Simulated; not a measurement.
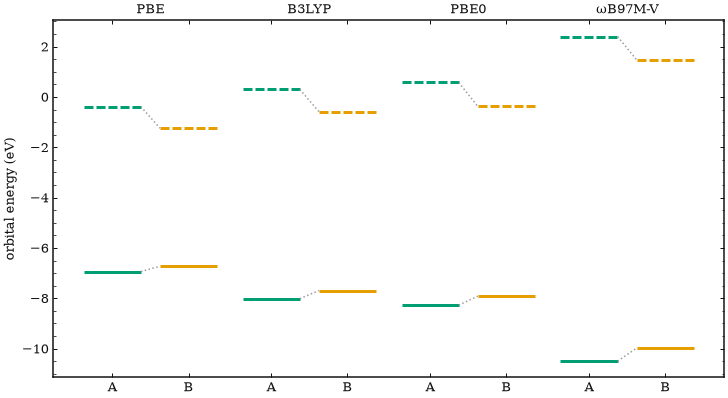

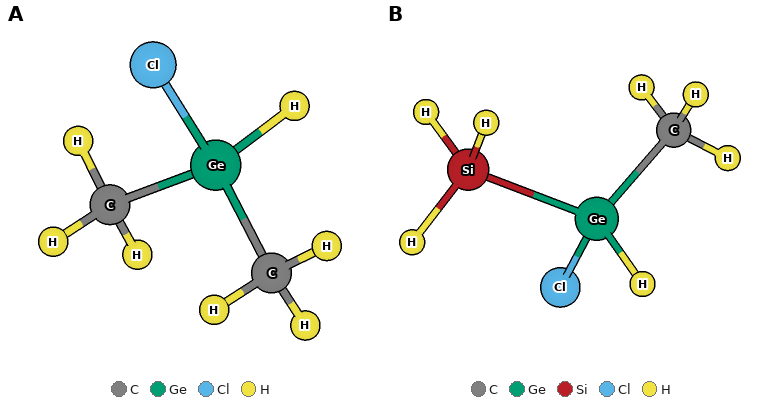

One change: A, C₂H₇ClGe (SMILES [CH3][GeH]([CH3])[Cl]), becomes B, CH₇ClGeSi (SMILES [CH3][Ge@@H]([SiH3])[Cl]). CH₃ on Ge is replaced by SiH₃. HOMO (solid) and LUMO (dashed) computed in def2-TZVPP at PBE0-D4/def2-TZVP geometries, both minima by their frequencies, gas phase. Empty levels above zero depend strongly on the basis.

> What does the change do to HOMO and LUMO?

PBE: the HOMO rises by 0.21 eV, the LUMO falls by 0.86 eV, and the separation goes from 6.55 to 5.49 eV. B3LYP: the HOMO rises by 0.32 eV, the LUMO falls by 0.88 eV, and the separation goes from 8.32 to 7.11 eV. PBE0: the HOMO rises by 0.36 eV, the LUMO falls by 0.95 eV, and the separation goes from 8.85 to 7.54 eV. ωB97M-V: the HOMO rises by 0.52 eV, the LUMO falls by 0.93 eV, and the separation goes from 12.89 to 11.44 eV.

> Do the functionals agree on the effect?

They agree on the direction for both levels; the HOMO shift lies between 0.21 and 0.52 eV and the LUMO shift between −0.95 and −0.86 eV, while the separations themselves differ by up to 6.3 eV between functionals.
